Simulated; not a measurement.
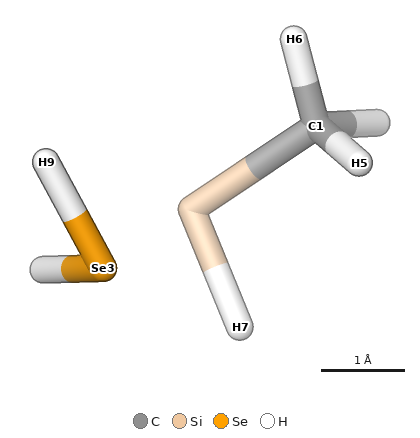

*The input geometry (stick view, seen at a tilt; atoms are numbered from 1 in the order of the input).*

Bond lengths as drawn: C–H 1.11 Å, C–Si 1.93 Å, H–Se 1.49 to 1.53 Å and H–Si 1.55 Å.

## CH6SeSi: molecular dynamics (part 1 of 3)

System: CH6SeSi.
Method: RKS PBE-D4/def2-SVP.

It belongs to a series of runs on one base structure; here: dynamics from the highest image of the converged band. Figures and captions count atoms from 1; the log counts them from 0 in places.

The input
```yaml
crystal:
  periodic: [false, false, false]
  atoms:
    - { symbol: C, position_ang: [-0.992667, 0.751093, -0.718173] }
    - { symbol: Si, position_ang: [-0.19474, -0.988865, -0.465934] }
    - { symbol: Se, position_ang: [1.725342, -0.29122, 1.340083] }
    - { symbol: H, position_ang: [-1.535051, 0.702028, -1.690347] }
    - { symbol: H, position_ang: [-0.269413, 1.588754, -0.778295] }
    - { symbol: H, position_ang: [-1.751265, 0.974038, 0.0593] }
    - { symbol: H, position_ang: [1.03564, -0.81386, -1.389864] }
    - { symbol: H, position_ang: [1.216198, -1.705074, 1.078645] }
    - { symbol: H, position_ang: [0.854354, -0.263194, 2.547484] }
basis:
  gaussian: { orbitals: def2-SVP }
hamiltonian:
  xc: pbe
  dispersion: d4
md:
  timestep: 0.5
  n_steps: 200
  ensemble: nve
  temperature: 300.0
  initial_velocities: maxwell_boltzmann
  seed: 7278
```

Command:
```bash
dft run input.yaml --threads 2 --pin off --max-ram 3072MiB --backend cpu --events-out ev --progress --plain --runs-dir out
```

The program's output
```
Engine: dft, x86_64-unknown-linux-gnu
Functional definition: PBE
  parameter kappa = 0.804
  parameter beta = 0.06672455060314922
  exchange = pbe_x(kappa = kappa, mu = beta*pi^2/3)
  correlation = pbe_c(beta = beta)
1048 factors; their error is unknown
mean field evaluation 1: about -74325.7898 eV, gradient 5.5e1 eV
mean field evaluation 2: about -74292.5877 eV, gradient 1.0e2 eV
mean field evaluation 4: about -74332.8547 eV, gradient 1.4e1 eV
mean field evaluation 8: about -74333.6010 eV, gradient 8.3e-2 eV
mean field evaluation 16: about -74333.4642 eV, gradient 7.9e-5 eV
mean field -74333.46420464 eV, -2731.7044244887 hartree, gradient 2.8e-5 eV, S^2 0.000000; 0 other end points of the search recorded, 0 dependent functions left out
the calculation of the forces begins
reference -74333.46423753 eV, -2731.7044256976 hartree; 30, 30 occupied and 64, 64 virtual orbitals, 1048 factors
md step     0: t =     0.00 fs  T =   300.0 K  F+E_penalty+E_count = -74333.65750671 eV  E_kin = 0.271446 eV  conserved = -74333.38606071 eV  (28 SCF iters)
these checks for a lower state are left out or cut short: starts, cluster_reference, orbital_swaps, neighbouring_geometries, increment
1048 factors; their error is unknown
mean field -74333.45420697 eV, -2731.7040570814 hartree, gradient 2.2e-5 eV, S^2 0.000000; 0 other end points of the search recorded, 0 dependent functions left out
the calculation of the forces begins
reference -74333.45423986 eV, -2731.7040582900 hartree; 30, 30 occupied and 64, 64 virtual orbitals, 1048 factors
md step     1: t =     0.50 fs  T =   289.4 K  F+E_penalty+E_count = -74333.64766008 eV  E_kin = 0.261810 eV  conserved = -74333.38585028 eV  (29 SCF iters)
[... from here on the SCF iterations and repeated set-up lines of each step are left out, up to the last step ...]
md step     2: t =     1.00 fs  T =   260.6 K  F+E_penalty+E_count = -74333.62112287 eV  E_kin = 0.235778 eV  conserved = -74333.38534493 eV  (29 SCF iters)
md step     3: t =     1.50 fs  T =   222.2 K  F+E_penalty+E_count = -74333.58576729 eV  E_kin = 0.201070 eV  conserved = -74333.38469765 eV  (29 SCF iters)
md step     4: t =     2.00 fs  T =   185.2 K  F+E_penalty+E_count = -74333.55170343 eV  E_kin = 0.167590 eV  conserved = -74333.38411334 eV  (30 SCF iters)
md step     5: t =     2.50 fs  T =   159.4 K  F+E_penalty+E_count = -74333.52805145 eV  E_kin = 0.144266 eV  conserved = -74333.38378560 eV  (30 SCF iters)
md step     6: t =     3.00 fs  T =   150.5 K  F+E_penalty+E_count = -74333.51994448 eV  E_kin = 0.136135 eV  conserved = -74333.38380945 eV  (29 SCF iters)
md step     7: t =     3.50 fs  T =   158.0 K  F+E_penalty+E_count = -74333.52705655 eV  E_kin = 0.142920 eV  conserved = -74333.38413680 eV  (29 SCF iters)
md step     8: t =     4.00 fs  T =   176.5 K  F+E_penalty+E_count = -74333.54429419 eV  E_kin = 0.159675 eV  conserved = -74333.38461921 eV  (28 SCF iters)
md step     9: t =     4.50 fs  T =   197.8 K  F+E_penalty+E_count = -74333.56404806 eV  E_kin = 0.178951 eV  conserved = -74333.38509657 eV  (29 SCF iters)
md step    10: t =     5.00 fs  T =   213.6 K  F+E_penalty+E_count = -74333.57871411 eV  E_kin = 0.193258 eV  conserved = -74333.38545596 eV  (29 SCF iters)
md step    11: t =     5.50 fs  T =   217.7 K  F+E_penalty+E_count = -74333.58257716 eV  E_kin = 0.196946 eV  conserved = -74333.38563088 eV  (28 SCF iters)
md step    12: t =     6.00 fs  T =   207.1 K  F+E_penalty+E_count = -74333.57298304 eV  E_kin = 0.187409 eV  conserved = -74333.38557369 eV  (30 SCF iters)
md step    13: t =     6.50 fs  T =   183.3 K  F+E_penalty+E_count = -74333.55111773 eV  E_kin = 0.165863 eV  conserved = -74333.38525436 eV  (30 SCF iters)
md step    14: t =     7.00 fs  T =   152.1 K  F+E_penalty+E_count = -74333.52236318 eV  E_kin = 0.137656 eV  conserved = -74333.38470745 eV  (30 SCF iters)
md step    15: t =     7.50 fs  T =   123.2 K  F+E_penalty+E_count = -74333.49556061 eV  E_kin = 0.111471 eV  conserved = -74333.38408931 eV  (30 SCF iters)
md step    16: t =     8.00 fs  T =   107.0 K  F+E_penalty+E_count = -74333.48044610 eV  E_kin = 0.096784 eV  conserved = -74333.38366163 eV  (30 SCF iters)
md step    17: t =     8.50 fs  T =   110.5 K  F+E_penalty+E_count = -74333.48363213 eV  E_kin = 0.099976 eV  conserved = -74333.38365643 eV  (30 SCF iters)
md step    18: t =     9.00 fs  T =   133.8 K  F+E_penalty+E_count = -74333.50516172 eV  E_kin = 0.121053 eV  conserved = -74333.38410858 eV  (30 SCF iters)
md step    19: t =     9.50 fs  T =   169.3 K  F+E_penalty+E_count = -74333.53802448 eV  E_kin = 0.153206 eV  conserved = -74333.38481856 eV  (29 SCF iters)
md step    20: t =    10.00 fs  T =   205.2 K  F+E_penalty+E_count = -74333.57116164 eV  E_kin = 0.185679 eV  conserved = -74333.38548288 eV  (29 SCF iters)
md step    21: t =    10.50 fs  T =   230.1 K  F+E_penalty+E_count = -74333.59409419 eV  E_kin = 0.208233 eV  conserved = -74333.38586091 eV  (30 SCF iters)
md step    22: t =    11.00 fs  T =   237.5 K  F+E_penalty+E_count = -74333.60070690 eV  E_kin = 0.214854 eV  conserved = -74333.38585337 eV  (28 SCF iters)
md step    23: t =    11.50 fs  T =   227.0 K  F+E_penalty+E_count = -74333.59091762 eV  E_kin = 0.205426 eV  conserved = -74333.38549136 eV  (28 SCF iters)
md step    24: t =    12.00 fs  T =   204.8 K  F+E_penalty+E_count = -74333.57025429 eV  E_kin = 0.185348 eV  conserved = -74333.38490618 eV  (28 SCF iters)
md step    25: t =    12.50 fs  T =   180.7 K  F+E_penalty+E_count = -74333.54778334 eV  E_kin = 0.163483 eV  conserved = -74333.38430033 eV  (29 SCF iters)
md step    26: t =    13.00 fs  T =   164.7 K  F+E_penalty+E_count = -74333.53291652 eV  E_kin = 0.149025 eV  conserved = -74333.38389141 eV  (29 SCF iters)
md step    27: t =    13.50 fs  T =   163.8 K  F+E_penalty+E_count = -74333.53203112 eV  E_kin = 0.148211 eV  conserved = -74333.38382011 eV  (29 SCF iters)
md step    28: t =    14.00 fs  T =   179.3 K  F+E_penalty+E_count = -74333.54629506 eV  E_kin = 0.162216 eV  conserved = -74333.38407935 eV  (29 SCF iters)
md step    29: t =    14.50 fs  T =   206.9 K  F+E_penalty+E_count = -74333.57172399 eV  E_kin = 0.187192 eV  conserved = -74333.38453168 eV  (28 SCF iters)
md step    30: t =    15.00 fs  T =   239.0 K  F+E_penalty+E_count = -74333.60122189 eV  E_kin = 0.216219 eV  conserved = -74333.38500269 eV  (28 SCF iters)
md step    31: t =    15.50 fs  T =   267.3 K  F+E_penalty+E_count = -74333.62726129 eV  E_kin = 0.241894 eV  conserved = -74333.38536738 eV  (29 SCF iters)
md step    32: t =    16.00 fs  T =   285.5 K  F+E_penalty+E_count = -74333.64391406 eV  E_kin = 0.258343 eV  conserved = -74333.38557080 eV  (28 SCF iters)
md step    33: t =    16.50 fs  T =   289.8 K  F+E_penalty+E_count = -74333.64785611 eV  E_kin = 0.262259 eV  conserved = -74333.38559666 eV  (28 SCF iters)
md step    34: t =    17.00 fs  T =   280.0 K  F+E_penalty+E_count = -74333.63874142 eV  E_kin = 0.253310 eV  conserved = -74333.38543150 eV  (29 SCF iters)
md step    35: t =    17.50 fs  T =   259.0 K  F+E_penalty+E_count = -74333.61940689 eV  E_kin = 0.234337 eV  conserved = -74333.38506982 eV  (28 SCF iters)
md step    36: t =    18.00 fs  T =   233.5 K  F+E_penalty+E_count = -74333.59583607 eV  E_kin = 0.211278 eV  conserved = -74333.38455803 eV  (29 SCF iters)
md step    37: t =    18.50 fs  T =   212.5 K  F+E_penalty+E_count = -74333.57626701 eV  E_kin = 0.192230 eV  conserved = -74333.38403688 eV  (29 SCF iters)
md step    38: t =    19.00 fs  T =   204.7 K  F+E_penalty+E_count = -74333.56890480 eV  E_kin = 0.185186 eV  conserved = -74333.38371851 eV  (29 SCF iters)
md step    39: t =    19.50 fs  T =   215.4 K  F+E_penalty+E_count = -74333.57867372 eV  E_kin = 0.194899 eV  conserved = -74333.38377482 eV  (30 SCF iters)
md step    40: t =    20.00 fs  T =   243.6 K  F+E_penalty+E_count = -74333.60466655 eV  E_kin = 0.220452 eV  conserved = -74333.38421432 eV  (29 SCF iters)
md step    41: t =    20.50 fs  T =   282.0 K  F+E_penalty+E_count = -74333.64005691 eV  E_kin = 0.255195 eV  conserved = -74333.38486183 eV  (29 SCF iters)
md step    42: t =    21.00 fs  T =   319.7 K  F+E_penalty+E_count = -74333.67475744 eV  E_kin = 0.289296 eV  conserved = -74333.38546123 eV  (29 SCF iters)
md step    43: t =    21.50 fs  T =   346.5 K  F+E_penalty+E_count = -74333.69934971 eV  E_kin = 0.313547 eV  conserved = -74333.38580256 eV  (29 SCF iters)
md step    44: t =    22.00 fs  T =   356.5 K  F+E_penalty+E_count = -74333.70838539 eV  E_kin = 0.322598 eV  conserved = -74333.38578778 eV  (28 SCF iters, 3 dispersion substeps)
md step    45: t =    22.50 fs  T =   349.9 K  F+E_penalty+E_count = -74333.70198776 eV  E_kin = 0.316552 eV  conserved = -74333.38543542 eV  (29 SCF iters, 3 dispersion substeps)
md step    46: t =    23.00 fs  T =   332.4 K  F+E_penalty+E_count = -74333.68558564 eV  E_kin = 0.300718 eV  conserved = -74333.38486721 eV  (28 SCF iters, 3 dispersion substeps)
md step    47: t =    23.50 fs  T =   313.5 K  F+E_penalty+E_count = -74333.66798270 eV  E_kin = 0.283700 eV  conserved = -74333.38428318 eV  (29 SCF iters, 3 dispersion substeps)
md step    48: t =    24.00 fs  T =   303.2 K  F+E_penalty+E_count = -74333.65822354 eV  E_kin = 0.274325 eV  conserved = -74333.38389813 eV  (29 SCF iters, 3 dispersion substeps)
md step    49: t =    24.50 fs  T =   307.7 K  F+E_penalty+E_count = -74333.66227986 eV  E_kin = 0.278435 eV  conserved = -74333.38384514 eV  (29 SCF iters, 3 dispersion substeps)
md step    50: t =    25.00 fs  T =   328.1 K  F+E_penalty+E_count = -74333.68100933 eV  E_kin = 0.296901 eV  conserved = -74333.38410839 eV  (29 SCF iters, 3 dispersion substeps)
md step    51: t =    25.50 fs  T =   360.1 K  F+E_penalty+E_count = -74333.71034914 eV  E_kin = 0.325799 eV  conserved = -74333.38455031 eV  (29 SCF iters, 3 dispersion substeps)
md step    52: t =    26.00 fs  T =   396.1 K  F+E_penalty+E_count = -74333.74336470 eV  E_kin = 0.358359 eV  conserved = -74333.38500606 eV  (29 SCF iters, 3 dispersion substeps)
md step    53: t =    26.50 fs  T =   428.2 K  F+E_penalty+E_count = -74333.77278057 eV  E_kin = 0.387416 eV  conserved = -74333.38536452 eV  (29 SCF iters, 3 dispersion substeps)
md step    54: t =    27.00 fs  T =   450.0 K  F+E_penalty+E_count = -74333.79279443 eV  E_kin = 0.407214 eV  conserved = -74333.38558089 eV  (29 SCF iters, 3 dispersion substeps)
md step    55: t =    27.50 fs  T =   457.9 K  F+E_penalty+E_count = -74333.79991917 eV  E_kin = 0.414279 eV  conserved = -74333.38564059 eV  (29 SCF iters, 3 dispersion substeps)
md step    56: t =    28.00 fs  T =   450.7 K  F+E_penalty+E_count = -74333.79331487 eV  E_kin = 0.407790 eV  conserved = -74333.38552505 eV  (29 SCF iters, 3 dispersion substeps)
md step    57: t =    28.50 fs  T =   430.9 K  F+E_penalty+E_count = -74333.77507463 eV  E_kin = 0.389858 eV  conserved = -74333.38521673 eV  (30 SCF iters, 3 dispersion substeps)
md step    58: t =    29.00 fs  T =   404.1 K  F+E_penalty+E_count = -74333.75038070 eV  E_kin = 0.365636 eV  conserved = -74333.38474444 eV  (29 SCF iters, 3 dispersion substeps)
md step    59: t =    29.50 fs  T =   378.7 K  F+E_penalty+E_count = -74333.72688262 eV  E_kin = 0.342649 eV  conserved = -74333.38423322 eV  (29 SCF iters, 3 dispersion substeps)
md step    60: t =    30.00 fs  T =   363.4 K  F+E_penalty+E_count = -74333.71265726 eV  E_kin = 0.328767 eV  conserved = -74333.38388990 eV  (29 SCF iters, 3 dispersion substeps)
md step    61: t =    30.50 fs  T =   363.8 K  F+E_penalty+E_count = -74333.71304139 eV  E_kin = 0.329143 eV  conserved = -74333.38389862 eV  (29 SCF iters, 3 dispersion substeps)
md step    62: t =    31.00 fs  T =   379.7 K  F+E_penalty+E_count = -74333.72789597 eV  E_kin = 0.343603 eV  conserved = -74333.38429248 eV  (29 SCF iters, 3 dispersion substeps)
md step    63: t =    31.50 fs  T =   404.8 K  F+E_penalty+E_count = -74333.75115366 eV  E_kin = 0.366237 eV  conserved = -74333.38491691 eV  (29 SCF iters, 3 dispersion substeps)
md step    64: t =    32.00 fs  T =   428.4 K  F+E_penalty+E_count = -74333.77316747 eV  E_kin = 0.387648 eV  conserved = -74333.38551929 eV  (29 SCF iters, 3 dispersion substeps)
md step    65: t =    32.50 fs  T =   440.6 K  F+E_penalty+E_count = -74333.78457537 eV  E_kin = 0.398698 eV  conserved = -74333.38587717 eV  (28 SCF iters, 3 dispersion substeps)
md step    66: t =    33.00 fs  T =   435.3 K  F+E_penalty+E_count = -74333.77978129 eV  E_kin = 0.393909 eV  conserved = -74333.38587236 eV  (29 SCF iters, 3 dispersion substeps)
md step    67: t =    33.50 fs  T =   412.6 K  F+E_penalty+E_count = -74333.75884993 eV  E_kin = 0.373341 eV  conserved = -74333.38550847 eV  (29 SCF iters, 3 dispersion substeps)
md step    68: t =    34.00 fs  T =   378.6 K  F+E_penalty+E_count = -74333.72746112 eV  E_kin = 0.342554 eV  conserved = -74333.38490706 eV  (29 SCF iters, 3 dispersion substeps)
md step    69: t =    34.50 fs  T =   343.4 K  F+E_penalty+E_count = -74333.69496500 eV  E_kin = 0.310677 eV  conserved = -74333.38428791 eV  (29 SCF iters, 3 dispersion substeps)
md step    70: t =    35.00 fs  T =   317.2 K  F+E_penalty+E_count = -74333.67094104 eV  E_kin = 0.287046 eV  conserved = -74333.38389482 eV  (30 SCF iters, 3 dispersion substeps)
md step    71: t =    35.50 fs  T =   306.8 K  F+E_penalty+E_count = -74333.66145796 eV  E_kin = 0.277584 eV  conserved = -74333.38387392 eV  (29 SCF iters, 3 dispersion substeps)
md step    72: t =    36.00 fs  T =   312.4 K  F+E_penalty+E_count = -74333.66684220 eV  E_kin = 0.282650 eV  conserved = -74333.38419192 eV  (29 SCF iters, 3 dispersion substeps)
md step    73: t =    36.50 fs  T =   328.8 K  F+E_penalty+E_count = -74333.68213276 eV  E_kin = 0.297460 eV  conserved = -74333.38467316 eV  (29 SCF iters, 3 dispersion substeps)
md step    74: t =    37.00 fs  T =   347.7 K  F+E_penalty+E_count = -74333.69969399 eV  E_kin = 0.314572 eV  conserved = -74333.38512168 eV  (29 SCF iters, 3 dispersion substeps)
md step    75: t =    37.50 fs  T =   361.2 K  F+E_penalty+E_count = -74333.71223495 eV  E_kin = 0.326818 eV  conserved = -74333.38541680 eV  (30 SCF iters, 3 dispersion substeps)
md step    76: t =    38.00 fs  T =   363.9 K  F+E_penalty+E_count = -74333.71479557 eV  E_kin = 0.329271 eV  conserved = -74333.38552416 eV  (29 SCF iters, 3 dispersion substeps)
md step    77: t =    38.50 fs  T =   353.7 K  F+E_penalty+E_count = -74333.70544698 eV  E_kin = 0.319996 eV  conserved = -74333.38545131 eV  (29 SCF iters, 3 dispersion substeps)
md step    78: t =    39.00 fs  T =   331.6 K  F+E_penalty+E_count = -74333.68527587 eV  E_kin = 0.300066 eV  conserved = -74333.38521033 eV  (29 SCF iters, 3 dispersion substeps)
md step    79: t =    39.50 fs  T =   302.1 K  F+E_penalty+E_count = -74333.65817575 eV  E_kin = 0.273353 eV  conserved = -74333.38482245 eV  (30 SCF iters, 3 dispersion substeps)
md step    80: t =    40.00 fs  T =   271.9 K  F+E_penalty+E_count = -74333.63039669 eV  E_kin = 0.246042 eV  conserved = -74333.38435455 eV  (30 SCF iters, 3 dispersion substeps)
md step    81: t =    40.50 fs  T =   249.1 K  F+E_penalty+E_count = -74333.60936215 eV  E_kin = 0.225417 eV  conserved = -74333.38394499 eV  (28 SCF iters, 3 dispersion substeps)
md step    82: t =    41.00 fs  T =   240.6 K  F+E_penalty+E_count = -74333.60145929 eV  E_kin = 0.217691 eV  conserved = -74333.38376780 eV  (29 SCF iters, 3 dispersion substeps)
md step    83: t =    41.50 fs  T =   249.2 K  F+E_penalty+E_count = -74333.60939289 eV  E_kin = 0.225457 eV  conserved = -74333.38393587 eV  (29 SCF iters, 3 dispersion substeps)
md step    84: t =    42.00 fs  T =   272.0 K  F+E_penalty+E_count = -74333.63052295 eV  E_kin = 0.246106 eV  conserved = -74333.38441647 eV  (29 SCF iters, 3 dispersion substeps)
md step    85: t =    42.50 fs  T =   301.0 K  F+E_penalty+E_count = -74333.65739330 eV  E_kin = 0.272356 eV  conserved = -74333.38503730 eV  (29 SCF iters, 3 dispersion substeps)
md step    86: t =    43.00 fs  T =   325.8 K  F+E_penalty+E_count = -74333.68036303 eV  E_kin = 0.294787 eV  conserved = -74333.38557560 eV  (29 SCF iters, 3 dispersion substeps)
md step    87: t =    43.50 fs  T =   337.3 K  F+E_penalty+E_count = -74333.69104577 eV  E_kin = 0.305193 eV  conserved = -74333.38585239 eV  (29 SCF iters, 3 dispersion substeps)
md step    88: t =    44.00 fs  T =   330.8 K  F+E_penalty+E_count = -74333.68512789 eV  E_kin = 0.299348 eV  conserved = -74333.38578028 eV  (29 SCF iters, 3 dispersion substeps)
md step    89: t =    44.50 fs  T =   307.7 K  F+E_penalty+E_count = -74333.66376552 eV  E_kin = 0.278389 eV  conserved = -74333.38537644 eV  (29 SCF iters, 3 dispersion substeps)
md step    90: t =    45.00 fs  T =   274.7 K  F+E_penalty+E_count = -74333.63329016 eV  E_kin = 0.248522 eV  conserved = -74333.38476813 eV  (29 SCF iters, 3 dispersion substeps)
md step    91: t =    45.50 fs  T =   242.0 K  F+E_penalty+E_count = -74333.60317446 eV  E_kin = 0.219001 eV  conserved = -74333.38417345 eV  (29 SCF iters, 3 dispersion substeps)
md step    92: t =    46.00 fs  T =   219.7 K  F+E_penalty+E_count = -74333.58264267 eV  E_kin = 0.198821 eV  conserved = -74333.38382164 eV  (29 SCF iters, 3 dispersion substeps)
md step    93: t =    46.50 fs  T =   213.7 K  F+E_penalty+E_count = -74333.57716581 eV  E_kin = 0.193329 eV  conserved = -74333.38383725 eV  (29 SCF iters, 3 dispersion substeps)
md step    94: t =    47.00 fs  T =   223.7 K  F+E_penalty+E_count = -74333.58656946 eV  E_kin = 0.202399 eV  conserved = -74333.38417082 eV  (30 SCF iters, 3 dispersion substeps)
md step    95: t =    47.50 fs  T =   244.3 K  F+E_penalty+E_count = -74333.60572471 eV  E_kin = 0.221076 eV  conserved = -74333.38464846 eV  (30 SCF iters, 3 dispersion substeps)
md step    96: t =    48.00 fs  T =   267.5 K  F+E_penalty+E_count = -74333.62713055 eV  E_kin = 0.242041 eV  conserved = -74333.38508975 eV  (30 SCF iters, 3 dispersion substeps)
md step    97: t =    48.50 fs  T =   285.5 K  F+E_penalty+E_count = -74333.64369972 eV  E_kin = 0.258311 eV  conserved = -74333.38538895 eV  (29 SCF iters, 3 dispersion substeps)
md step    98: t =    49.00 fs  T =   292.9 K  F+E_penalty+E_count = -74333.65050931 eV  E_kin = 0.264992 eV  conserved = -74333.38551720 eV  (29 SCF iters, 3 dispersion substeps)
md step    99: t =    49.50 fs  T =   287.3 K  F+E_penalty+E_count = -74333.64540352 eV  E_kin = 0.259925 eV  conserved = -74333.38547829 eV  (29 SCF iters, 3 dispersion substeps)
md step   100: t =    50.00 fs  T =   269.4 K  F+E_penalty+E_count = -74333.62902974 eV  E_kin = 0.243755 eV  conserved = -74333.38527504 eV  (29 SCF iters, 3 dispersion substeps)
md step   101: t =    50.50 fs  T =   243.0 K  F+E_penalty+E_count = -74333.60477414 eV  E_kin = 0.219857 eV  conserved = -74333.38491679 eV  (29 SCF iters, 3 dispersion substeps)
md step   102: t =    51.00 fs  T =   214.4 K  F+E_penalty+E_count = -74333.57849386 eV  E_kin = 0.194035 eV  conserved = -74333.38445910 eV  (29 SCF iters, 3 dispersion substeps)
md step   103: t =    51.50 fs  T =   191.7 K  F+E_penalty+E_count = -74333.55750662 eV  E_kin = 0.173473 eV  conserved = -74333.38403333 eV  (29 SCF iters, 3 dispersion substeps)
md step   104: t =    52.00 fs  T =   182.0 K  F+E_penalty+E_count = -74333.54848294 eV  E_kin = 0.164667 eV  conserved = -74333.38381604 eV  (29 SCF iters, 3 dispersion substeps)
md step   105: t =    52.50 fs  T =   188.8 K  F+E_penalty+E_count = -74333.55475665 eV  E_kin = 0.170823 eV  conserved = -74333.38393359 eV  (30 SCF iters, 3 dispersion substeps)
```

Timing: the PBE-D4/def2-SVP dynamics run behind this (9 atoms in its input) took 1.9 min of wall time on 2 threads of AMD EPYC 9R45 (Zen 5), with a peak memory of 0.14 GiB. The host was shared with other jobs. The program was a development build.
